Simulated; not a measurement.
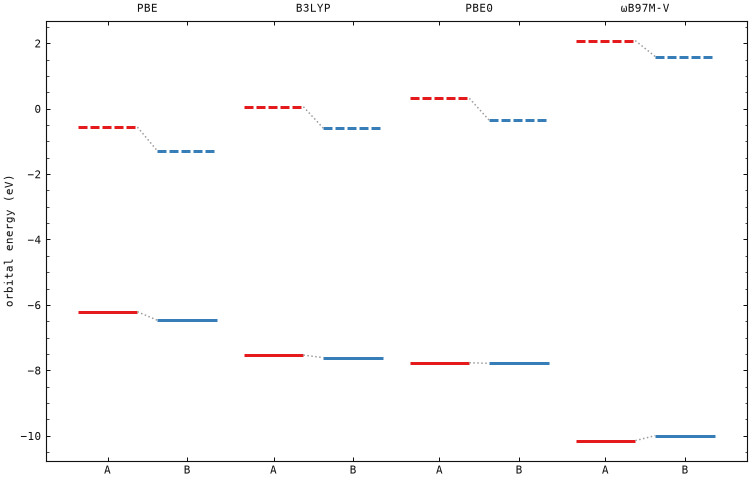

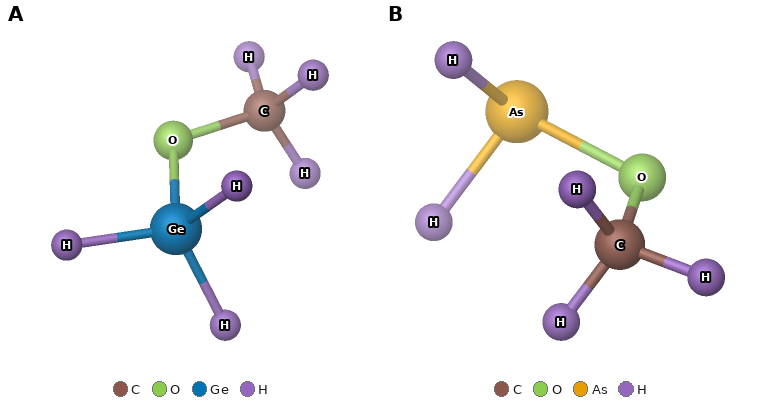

One change: A, CH₆GeO (SMILES C[O][GeH3]), becomes B, CH₅AsO (SMILES CO[AsH2]). GeH₃ on O is replaced by AsH₂. HOMO (solid) and LUMO (dashed) computed in def2-TZVPP at PBE0-D4/def2-TZVP geometries, both minima by their frequencies, gas phase. Empty levels above zero depend strongly on the basis.

> What does the change do to HOMO and LUMO?

PBE: the HOMO falls by 0.26 eV, the LUMO falls by 0.72 eV, and the separation goes from 5.64 to 5.18 eV. B3LYP: the HOMO falls by 0.08 eV, the LUMO falls by 0.66 eV, and the separation goes from 7.59 to 7.01 eV. PBE0: the HOMO falls by 0.02 eV, the LUMO falls by 0.67 eV, and the separation goes from 8.08 to 7.43 eV. ωB97M-V: the HOMO rises by 0.15 eV, the LUMO falls by 0.49 eV, and the separation goes from 12.23 to 11.59 eV.

> Do the functionals agree on the effect?

Not on every direction; the HOMO shift lies between −0.26 and 0.15 eV and the LUMO shift between −0.72 and −0.49 eV, while the separations themselves differ by up to 6.6 eV between functionals.
